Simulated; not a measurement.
Input

```
crystal:
  lattice:
    - [2.9103981984, -4.3229173264, 0.0]
    - [2.9103981984, 4.3229173264, 0.0]
    - [0.0, 0.0, 2.9467354666]
  atoms:
    - { symbol: Ni, position: [0.0, 0.0, 0.0], spin: 0.95 }
    - { symbol: Ni, position: [0.5, 0.5, 0.5] }
    - { symbol: "N", position: [0.680764463, 0.680764463, 0.0] }
    - { symbol: "N", position: [0.319235537, 0.319235537, 0.0] }
    - { symbol: F, position: [0.1492613367, 0.8507386633, 0.5] }
    - { symbol: F, position: [0.8507386633, 0.1492613367, 0.5] }
basis:
  ecutwfc: 420
kpoints:
  mp_grid: { grid: [8, 8, 12] }
hamiltonian:
  xc: pbe
scf:
  occupations: { method: gaussian, width: 0.1 }
output:
  forces: true
  stress: true
  eigenvalues: true
  populations: true
  write_density: true
  write_potential: true
  elf: true
  volumetric_format: npy
magnetization:
  spin_polarized: true
relax:
  adjacent_minimum: "off"
  f_tol: 0.01
  max_steps: 80
  cell: { stress_tol: 0.05 }
```

Launched as:

```sh
dft run input.yaml --threads 1 --pin off --max-ram 2560MiB --backend cpu --events-out ev --progress --plain --runs-dir out
```

Below, planes, directions and counts refer to the conventional cell (a = 5.82 Å, b = 8.80 Å, c = 2.95 Å, α = 90.00°, β = 90.00°, γ = 90.00°).

The fields are those of the run's last geometry, not of the input's.

Space group Cmmm; a structure generated by program, which may or may not match a known phase; spin-polarised.

Method: DFT PBE, scalar-relativistic, plane waves, PAW.

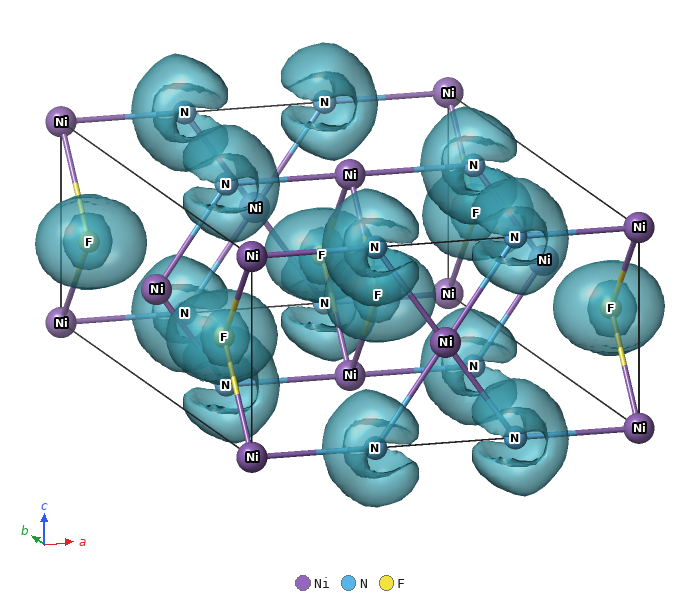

NiNF. Isosurface of the electron localisation function at 0.75 (cyan), seen slightly off an axis. Core shells and regions of very low density are left out. Sticks mark near contacts.

Core electrons are frozen (PAW), and the valence fields are smoothed inside the atomic spheres.

Question: Identify the bonds, lone pairs and shells in this picture.

Answer: The surface consists of four regions wrapped around F (the valence shell of each) and four regions wrapped around N (the valence shell of each), counted in one cell of 12 atoms. Regions shared between cells count once.

Values along some short contacts:
Ni–N (1.81 Å): the ELF peaks at about 0.85 in the valence shell of N, 0.6 Å from its nucleus, and is about 0.35 at the midpoint. Ni–F (1.96 Å): the ELF peaks at about 0.80 in the valence shell of F, 0.6 Å from its nucleus, and is about 0.15 at the midpoint: no shared electron pair shows on this line.

Cost: the PBE cell relaxation behind this (6 atoms in its input) took 23 min of wall time on one thread of Arm Neoverse N1, with a peak memory of 0.79 GiB. The host was shared, so the time is rough. The program was a development build.
